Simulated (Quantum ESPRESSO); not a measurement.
**Rb3TeBr (invented, antiperovskite type): deformation potentials from strained cells**

What does a small strain do to the gap and valleys of Rb3TeBr (invented, antiperovskite type)? The cell was relaxed beforehand at this level; its volume lies 20.5 % under that of the starting entry.

Program: Quantum ESPRESSO 7.5. Level of theory: DFT PBE, scalar-relativistic, plane waves, GBRV ultrasoft pseudopotentials. Results are calculated unless marked as measured.

## (1) Starting point

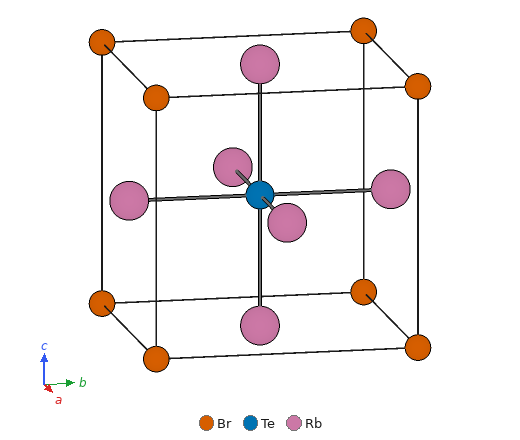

The cell as given, slightly off an axis (bromine orange, tellurium blue, rubidium pink). Some periodic images of atoms are drawn too.

## (2) Ground state

The self-consistent density of the unstrained cell, on which its band runs build.

File scf.in:

```
 &control
    calculation='scf',
    prefix='x',
    outdir='./tmp',
    pseudo_dir='./pseudo',
    tprnfor=.true.,
    tstress=.true.,
 /
 &system
    ibrav=0,
    nat=5,
    ntyp=3,
    ecutwfc=40.0,
    ecutrho=240.0,
    occupations='fixed',
    nbnd=22,
 /
 &electrons
    conv_thr=1.0d-12,
    mixing_beta=0.7,
    electron_maxstep=100,
 /
ATOMIC_SPECIES
 Br     79.9040  Br.upf
 Te    127.6000  Te.upf
 Rb     85.4678  Rb.upf
CELL_PARAMETERS angstrom
     6.912070083    0.000000000    0.000000000
     0.000000000    6.912070083    0.000000000
     0.000000000    0.000000000    6.912070083
ATOMIC_POSITIONS crystal
 Br     0.000000000   0.000000000   0.000000000
 Te     0.500000000   0.500000000   0.500000000
 Rb     0.500000000   0.500000000   0.000000000
 Rb     0.500000000   0.000000000   0.500000000
 Rb     0.000000000   0.500000000   0.500000000
K_POINTS automatic
 4 4 4 0 0 0
```

On the command line:

```console
OMP_NUM_THREADS=1 mpirun -n 4 pw.x -nk 4 -in scf.in > scf.out
```

Output:

```text
Program PWSCF v.7.5

     This program is part of the open-source Quantum ESPRESSO suite
     for quantum simulation of materials; please cite
         "P. Giannozzi et al., J. Phys.:Condens. Matter 21 395502 (2009);
         "P. Giannozzi et al., J. Phys.:Condens. Matter 29 465901 (2017);
         "P. Giannozzi et al., J. Chem. Phys. 152 154105 (2020);
     in publications or presentations arising from this work. More details at

     Message from routine setup:
[...]
Total force =     0.000000     Total SCF correction =     0.000000

     Computing stress (Cartesian axis) and pressure

     negative rho (up, down):  2.211E-01 0.000E+00
          total   stress  (Ry/bohr**3)                   (kbar)     P=        0.01
[...]
0.00000000   0.00000008   0.00000000            0.00        0.01        0.00
   0.00000000   0.00000000   0.00000008            0.00        0.00        0.01

     Writing all to output data dir ./tmp/x.save/ :
     XML data file, charge density, pseudopotentials, collected wavefunctions

   JOB DONE.
[key lines of the parts left out:]
!    total energy              =    -233.20904970 Ry
convergence has been achieved in  16 iterations
```

The job ended after 31 s (4 MPI ranks of Intel Xeon Platinum 8488C (Sapphire Rapids), shared host; peak memory 0.25 GiB; 2.1 min of CPU time).

Numbers from this step:

| Property | Result |
| --- | --- |
| free energy | -3172.9708 eV |
| energy per atom | -634.5942 eV |
| volume per atom | 66.05 Å³ |
| pressure | 0.001 GPa |
| gap on the ground-state mesh | 1.574 eV |

At this level the gap is 1.57 eV on the k-mesh of the self-consistent run, which can miss the band edges.

## (3) Curvature at the band edges

Central differences along 13 directions give the curvature at each extremum. Two step lengths are used, which the caption names.

File bands.in:

```
 &control
  verbosity = 'high'
    calculation='bands',
    prefix='x',
    outdir='./tmp',
    pseudo_dir='./pseudo',
 /
 &system
  nbnd = 31
    ibrav=0,
    nat=5,
    ntyp=3,
    ecutwfc=40.0,
    ecutrho=240.0,
    occupations='fixed',
 /
 &electrons
  diago_full_acc = .true.
  diago_thr_init = 1.0d-9
    conv_thr=1.0d-12,
    mixing_beta=0.7,
    electron_maxstep=100,
 /
ATOMIC_SPECIES
 Br     79.9040  Br.upf
 Te    127.6000  Te.upf
 Rb     85.4678  Rb.upf
CELL_PARAMETERS angstrom
     6.912070083    0.000000000    0.000000000
     0.000000000    6.912070083    0.000000000
     0.000000000    0.000000000    6.912070083
ATOMIC_POSITIONS crystal
 Br     0.000000000   0.000000000   0.000000000
 Te     0.500000000   0.500000000   0.500000000
 Rb     0.500000000   0.500000000   0.000000000
 Rb     0.500000000   0.000000000   0.500000000
 Rb     0.000000000   0.500000000   0.500000000
K_POINTS crystal
 106
   0.000000000  0.000000000  0.000000000 1
   0.008800721  0.000000000  0.000000000 1
   0.000000000  0.008800721  0.000000000 1
   0.000000000  0.000000000  0.008800721 1
   0.006223049  0.006223049  0.000000000 1
   0.006223049 -0.006223049  0.000000000 1
   0.006223049  0.000000000  0.006223049 1
   0.006223049  0.000000000 -0.006223049 1
      [... 98 more points cut here ...]
```

On the command line:

```console
OMP_NUM_THREADS=1 mpirun -n 4 pw.x -nk 4 -in bands.in > bands.out
```

Output:

```text
[banner, memory and clock lines left out]
Program PWSCF v.7.5

     Atomic positions and unit cell read from directory:
     ./tmp/x.save/

     Message from routine setup:
     using ibrav=0 with symmetry is DISCOURAGED, use correct ibrav instead

     G-vector sticks info

     bravais-lattice index     =            0
     lattice parameter (alat)  =      13.0619  a.u.
     unit-cell volume          =    2228.5429 (a.u.)^3
     number of atoms/cell      =            5
     number of atomic types    =            3
     number of electrons       =        40.00
[...]
4.8310   4.8310   6.8254   6.8287   6.8287   7.0996   7.1014

          k = 0.0000 0.0000 0.0088 (  9495 PWs)   bands (ev):

[...]
4.8310   4.8310   6.8254   6.8287   6.8287   7.1005   7.1023

     [... levels at further points cut ...]
          k = 0.0191-0.0191-0.0191 (  9531 PWs)   bands (ev):

[...]
-10.2506 -10.2504 -10.1128 -10.1114 -10.1114  -7.8998  -0.3462  -0.3462
    -0.3462   0.8469   0.8483   0.8483   2.4337   4.3329   4.3329   4.8331
     4.8331   4.8347   6.7955   6.8203   6.8203   7.0956   7.1060

     XML data file, pseudopotentials, collected wavefunctions
```

It took 2.3 min on 4 MPI ranks; peak memory 0.19 GiB; 9.1 min of CPU time.

Numbers from this step:

| Quantity | Value |
| --- | --- |
| gap | 1.574 eV |
| least direct gap at the extrema | 1.574 eV |

Principal masses from central differences at 0.008 and 0.03 1/Å; none where several bands meet, where no mass tensor could be fitted or where the gap at the point is too small for a parabola; 0.04 and 0.08 1/Å away from Γ, extrapolated to zero step, since the plane-wave count jumps with k. Band extrema:

```tsv
band	point	k1	k2	k3	valleys in the zone	degeneracy	E - E_VBM (eV)	direct gap there (eV)	m1 (m_e)	m2 (m_e)	m3 (m_e)	DOS mass of one valley (m_e)	conductivity mass (m_e)	non-parabolicity (1/eV)
conduction	Γ	0	0	0	1	1	1.574	1.574	0.407	0.407	0.407	0.407	0.407	-
valence	Γ	0	0	0	1	3	0	1.574	-	-	-	-	-	-
```

The refined gap is 1.574 eV, within a few meV of the value on the ground-state mesh. The valence top is threefold here, which spin–orbit coupling would split.

## (4) Ground state of the strained cell: uniform, +1 %

Uniform scaling of the cell gives the volume potentials and the stiffness against it.

The cell differs from the one that the last finished run ended in (a 6.912 → 6.981 Å, b 6.912 → 6.981 Å, c 6.912 → 6.981 Å).

Edit scf.in of step 2 so:

```diff
@@ -18,3 +18,3 @@
  &electrons
-    conv_thr=1.0d-12,
+    conv_thr=1.0d-10,
     mixing_beta=0.7,
@@ -27,5 +27,5 @@
 CELL_PARAMETERS angstrom
-     6.912070083    0.000000000    0.000000000
-     0.000000000    6.912070083    0.000000000
-     0.000000000    0.000000000    6.912070083
+     6.981190784    0.000000000    0.000000000
+     0.000000000    6.981190784    0.000000000
+     0.000000000    0.000000000    6.981190784
 ATOMIC_POSITIONS crystal
```

On the command line:

```console
OMP_NUM_THREADS=1 mpirun -n 4 pw.x -nk 4 -in scf.in > scf.out
```

Output:

```text
[banner, memory and clock lines left out]
Program PWSCF v.7.5

     Message from routine setup:
     using ibrav=0 with symmetry is DISCOURAGED, use correct ibrav instead

     G-vector sticks info

     bravais-lattice index     =            0
     lattice parameter (alat)  =      13.1925  a.u.
     unit-cell volume          =    2296.0700 (a.u.)^3
     number of atoms/cell      =            5
     number of atomic types    =            3
     number of electrons       =        40.00
[...]
atom    5 type  3   force =     0.00000000    0.00000000    0.00000000

     Total force =     0.000000     Total SCF correction =     0.000000

     Computing stress (Cartesian axis) and pressure

     negative rho (up, down):  2.220E-01 0.000E+00
          total   stress  (Ry/bohr**3)                   (kbar)     P=       -2.07
[...]
0.00000000  -0.00001409   0.00000000            0.00       -2.07        0.00
   0.00000000   0.00000000  -0.00001409            0.00        0.00       -2.07

     XML data file, charge density, pseudopotentials, collected wavefunctions
[key lines of the parts left out:]
!    total energy              =    -233.20857217 Ry
convergence has been achieved in  13 iterations
```

It took 27 s on 4 MPI ranks; peak memory 0.25 GiB.

The run ends at a pressure of -0.21 GPa.

## (5) Strained cell: uniform, +1 %

The levels at the band extrema in this cell.

File bands.in:

```
 &control
  verbosity = 'high'
    calculation='bands',
    prefix='x',
    outdir='./tmp',
    pseudo_dir='./pseudo',
 /
 &system
  nbnd = 29
    ibrav=0,
    nat=5,
    ntyp=3,
    ecutwfc=40.0,
    ecutrho=240.0,
    occupations='fixed',
 /
 &electrons
  diago_full_acc = .true.
  diago_thr_init = 1.0d-9
    conv_thr=1.0d-10,
    mixing_beta=0.7,
    electron_maxstep=100,
 /
ATOMIC_SPECIES
 Br     79.9040  Br.upf
 Te    127.6000  Te.upf
 Rb     85.4678  Rb.upf
CELL_PARAMETERS angstrom
     6.981190784    0.000000000    0.000000000
     0.000000000    6.981190784    0.000000000
     0.000000000    0.000000000    6.981190784
ATOMIC_POSITIONS crystal
 Br     0.000000000   0.000000000   0.000000000
 Te     0.500000000   0.500000000   0.500000000
 Rb     0.500000000   0.500000000   0.000000000
 Rb     0.500000000   0.000000000   0.500000000
 Rb     0.000000000   0.500000000   0.500000000
K_POINTS crystal
 2
   0.000000000  0.000000000  0.000000000 1
   0.000000000  0.000000000  0.000000000 1
```

On the command line:

```console
OMP_NUM_THREADS=1 mpirun -n 4 pw.x -nk 4 -in bands.in > bands.out
```

Output:

```text
[banner, memory and clock lines left out]
Program PWSCF v.7.5

     Atomic positions and unit cell read from directory:
     ./tmp/x.save/

     Message from routine setup:
     using ibrav=0 with symmetry is DISCOURAGED, use correct ibrav instead

     Message from routine divide_et_impera:
     suboptimal parallelization: some nodes have no k-points

     G-vector sticks info

     bravais-lattice index     =            0
     lattice parameter (alat)  =      13.1925  a.u.
     unit-cell volume          =    2296.0700 (a.u.)^3
     number of atoms/cell      =            5
[...]
-26.2935 -26.2876 -26.2876 -12.1817 -10.4614 -10.4614 -10.4614 -10.4359
   -10.4359 -10.4359 -10.2913 -10.2913 -10.2913  -8.0144  -0.4355  -0.4355
    -0.4355   0.6974   0.6974   0.6974   2.2791   4.1764   4.1764   4.7010
     4.7010   4.7010   6.5873   6.5873   6.5873

          k = 0.0000 0.0000 0.0000 (  9795 PWs)   bands (ev):

   -26.2935 -26.2876 -26.2876 -12.1817 -10.4614 -10.4614 -10.4614 -10.4359
   -10.4359 -10.4359 -10.2913 -10.2913 -10.2913  -8.0144  -0.4355  -0.4355
    -0.4355   0.6974   0.6974   0.6974   2.2791   4.1764   4.1764   4.7010
     4.7010   4.7010   6.5873   6.5873   6.5873

     XML data file, pseudopotentials, collected wavefunctions
```

Wall time 6 s (4 MPI ranks); peak memory 0.19 GiB.

From the highest filled level of the list; bands 1 to 20 are filled. Levels at the listed points:

```tsv
k1	k2	k3	band 18 (eV)	band 19 (eV)	band 20 (eV)	band 21 (eV)	band 22 (eV)	band 23 (eV)
0	0	0	0	0	0	1.582	3.479	3.479
0	0	0	0	0	0	1.582	3.479	3.479
```

## (6) Ground state of the strained cell: uniform, -1 %

The same strain reversed: the difference of the two runs gives the linear term.

The cell differs from the one that the last finished run ended in (a 6.981 → 6.843 Å, b 6.981 → 6.843 Å, c 6.981 → 6.843 Å).

Edit scf.in of step 4 so:

```diff
@@ -27,5 +27,5 @@
 CELL_PARAMETERS angstrom
-     6.981190784    0.000000000    0.000000000
-     0.000000000    6.981190784    0.000000000
-     0.000000000    0.000000000    6.981190784
+     6.842949382    0.000000000    0.000000000
+     0.000000000    6.842949382    0.000000000
+     0.000000000    0.000000000    6.842949382
 ATOMIC_POSITIONS crystal
```

On the command line:

```console
OMP_NUM_THREADS=1 mpirun -n 4 pw.x -nk 4 -in scf.in > scf.out
```

Output:

```text
[banner, memory and clock lines left out]
Program PWSCF v.7.5

     Message from routine setup:
     using ibrav=0 with symmetry is DISCOURAGED, use correct ibrav instead

     G-vector sticks info

     bravais-lattice index     =            0
     lattice parameter (alat)  =      12.9313  a.u.
     unit-cell volume          =    2162.3530 (a.u.)^3
     number of atoms/cell      =            5
     number of atomic types    =            3
     number of electrons       =        40.00
[...]
atom    5 type  3   force =     0.00000000    0.00000000    0.00000000

     Total force =     0.000000     Total SCF correction =     0.000000

     Computing stress (Cartesian axis) and pressure

     negative rho (up, down):  2.157E-01 0.000E+00
          total   stress  (Ry/bohr**3)                   (kbar)     P=        2.42
[...]
0.00000000   0.00001643   0.00000000            0.00        2.42        0.00
   0.00000000   0.00000000   0.00001643            0.00        0.00        2.42

     XML data file, charge density, pseudopotentials, collected wavefunctions
[key lines of the parts left out:]
!    total energy              =    -233.20851087 Ry
convergence has been achieved in  12 iterations
```

Wall time 23 s (4 MPI ranks); peak memory 0.24 GiB; 93 s of CPU time.

The run ends at a pressure of 0.24 GPa.

## (7) Strained cell: uniform, -1 %

Edit bands.in of step 5 so:

```diff
@@ -28,5 +28,5 @@
 CELL_PARAMETERS angstrom
-     6.981190784    0.000000000    0.000000000
-     0.000000000    6.981190784    0.000000000
-     0.000000000    0.000000000    6.981190784
+     6.842949382    0.000000000    0.000000000
+     0.000000000    6.842949382    0.000000000
+     0.000000000    0.000000000    6.842949382
 ATOMIC_POSITIONS crystal
```

On the command line:

```console
OMP_NUM_THREADS=1 mpirun -n 4 pw.x -nk 4 -in bands.in > bands.out
```

Output:

```text
[banner, memory and clock lines left out]
Program PWSCF v.7.5

     Atomic positions and unit cell read from directory:
     ./tmp/x.save/

     Message from routine setup:
     using ibrav=0 with symmetry is DISCOURAGED, use correct ibrav instead

     Message from routine divide_et_impera:
     suboptimal parallelization: some nodes have no k-points

     G-vector sticks info

     bravais-lattice index     =            0
     lattice parameter (alat)  =      12.9313  a.u.
     unit-cell volume          =    2162.3530 (a.u.)^3
     number of atoms/cell      =            5
[...]
-25.9130 -25.9050 -25.9050 -12.0002 -10.0967 -10.0967 -10.0967 -10.0593
   -10.0593 -10.0593  -9.9262  -9.9262  -9.9262  -7.7836  -0.2514  -0.2514
    -0.2514   1.0157   1.0157   1.0157   2.5778   4.4866   4.4866   4.9650
     4.9650   4.9650   7.0804   7.0804   7.0804

          k = 0.0000 0.0000 0.0000 (  9171 PWs)   bands (ev):

   -25.9130 -25.9050 -25.9050 -12.0002 -10.0967 -10.0967 -10.0967 -10.0593
   -10.0593 -10.0593  -9.9262  -9.9262  -9.9262  -7.7836  -0.2514  -0.2514
    -0.2514   1.0157   1.0157   1.0157   2.5778   4.4866   4.4866   4.9650
     4.9650   4.9650   7.0804   7.0804   7.0804

     XML data file, pseudopotentials, collected wavefunctions
```

Elapsed: 5.6 s, on 4 MPI ranks; peak memory 0.18 GiB; 21 s of CPU time.

From the highest filled level of the list; bands 1 to 20 are filled. Levels at the listed points:

```tsv
k1	k2	k3	band 18 (eV)	band 19 (eV)	band 20 (eV)	band 21 (eV)	band 22 (eV)	band 23 (eV)
0	0	0	0	0	0	1.562	3.471	3.471
0	0	0	0	0	0	1.562	3.471	3.471
```

## (8) Ground state of the strained cell: along z, +1 %

A stretch along z lowers the symmetry: it can split degenerate edges and shift valleys on the z axis against those on x and y.

The cell differs from the one that the last finished run ended in (a 6.843 → 6.912 Å, b 6.843 → 6.912 Å, c 6.843 → 6.981 Å).

Edit scf.in of step 6 so:

```diff
@@ -27,5 +27,5 @@
 CELL_PARAMETERS angstrom
-     6.842949382    0.000000000    0.000000000
-     0.000000000    6.842949382    0.000000000
-     0.000000000    0.000000000    6.842949382
+     6.912070083    0.000000000    0.000000000
+     0.000000000    6.912070083    0.000000000
+     0.000000000    0.000000000    6.981190784
 ATOMIC_POSITIONS crystal
```

On the command line:

```console
OMP_NUM_THREADS=1 mpirun -n 4 pw.x -nk 4 -in scf.in > scf.out
```

Output:

```text
[banner, memory and clock lines left out]
Program PWSCF v.7.5

     Message from routine setup:
     using ibrav=0 with symmetry is DISCOURAGED, use correct ibrav instead

     G-vector sticks info

     bravais-lattice index     =            0
     lattice parameter (alat)  =      13.0619  a.u.
     unit-cell volume          =    2250.8283 (a.u.)^3
     number of atoms/cell      =            5
     number of atomic types    =            3
     number of electrons       =        40.00
[...]
atom    5 type  3   force =     0.00000000    0.00000000    0.00000000

     Total force =     0.000000     Total SCF correction =     0.000000

     Computing stress (Cartesian axis) and pressure

     negative rho (up, down):  2.214E-01 0.000E+00
          total   stress  (Ry/bohr**3)                   (kbar)     P=       -0.70
[...]
0.00000000  -0.00000047   0.00000000            0.00       -0.07        0.00
   0.00000000   0.00000000  -0.00001325            0.00        0.00       -1.95

     XML data file, charge density, pseudopotentials, collected wavefunctions
[key lines of the parts left out:]
!    total energy              =    -233.20890399 Ry
convergence has been achieved in  13 iterations
```

Run time: 34 s. Hardware: 4 MPI ranks; peak memory 0.25 GiB.

The run ends at a pressure of -0.07 GPa.

## (9) Strained cell: along z, +1 %

Edit bands.in of step 7 so:

```diff
@@ -28,5 +28,5 @@
 CELL_PARAMETERS angstrom
-     6.842949382    0.000000000    0.000000000
-     0.000000000    6.842949382    0.000000000
-     0.000000000    0.000000000    6.842949382
+     6.912070083    0.000000000    0.000000000
+     0.000000000    6.912070083    0.000000000
+     0.000000000    0.000000000    6.981190784
 ATOMIC_POSITIONS crystal
```

On the command line:

```console
OMP_NUM_THREADS=1 mpirun -n 4 pw.x -nk 4 -in bands.in > bands.out
```

Output:

```text
[banner, memory and clock lines left out]
Program PWSCF v.7.5

     Atomic positions and unit cell read from directory:
     ./tmp/x.save/

     Message from routine setup:
     using ibrav=0 with symmetry is DISCOURAGED, use correct ibrav instead

     Message from routine divide_et_impera:
     suboptimal parallelization: some nodes have no k-points

     G-vector sticks info

     bravais-lattice index     =            0
     lattice parameter (alat)  =      13.0619  a.u.
     unit-cell volume          =    2250.8283 (a.u.)^3
     number of atoms/cell      =            5
[...]
-26.1901 -26.1540 -26.1496 -12.1231 -10.3526 -10.3526 -10.3331 -10.3128
   -10.3128 -10.3004 -10.1890 -10.1627 -10.1627  -7.9399  -0.3782  -0.3751
    -0.3751   0.7801   0.8095   0.8095   2.3760   4.2571   4.2988   4.7847
     4.7847   4.7924   6.7170   6.7628   6.7628

          k = 0.0000 0.0000 0.0000 (  9643 PWs)   bands (ev):

   -26.1901 -26.1540 -26.1496 -12.1231 -10.3526 -10.3526 -10.3331 -10.3128
   -10.3128 -10.3004 -10.1890 -10.1627 -10.1627  -7.9399  -0.3782  -0.3751
    -0.3751   0.7801   0.8095   0.8095   2.3760   4.2571   4.2988   4.7847
     4.7847   4.7924   6.7170   6.7628   6.7628

     XML data file, pseudopotentials, collected wavefunctions
```

It took 6 s on 4 MPI ranks; peak memory 0.19 GiB; 23 s of CPU time.

From the highest filled level of the list; bands 1 to 20 are filled. Levels at the listed points:

```tsv
k1	k2	k3	band 18 (eV)	band 19 (eV)	band 20 (eV)	band 21 (eV)	band 22 (eV)	band 23 (eV)
0	0	0	-0.0294	0	0	1.566	3.447	3.489
0	0	0	-0.0294	0	0	1.566	3.447	3.489
```

[end of part 1 of 2]

[Launcher and loader lines and one remark on files are left out of these logs.]

[Logs are printed without paths, hosts, clocks, repeated set-up lines and the standing remarks that a program may print on its own settings, such as how far it seeks lower states.]

[Hosts, paths, dates, database ids (printed as entryN), source tags and the programs' standing remarks are cut or masked in the printed files.]
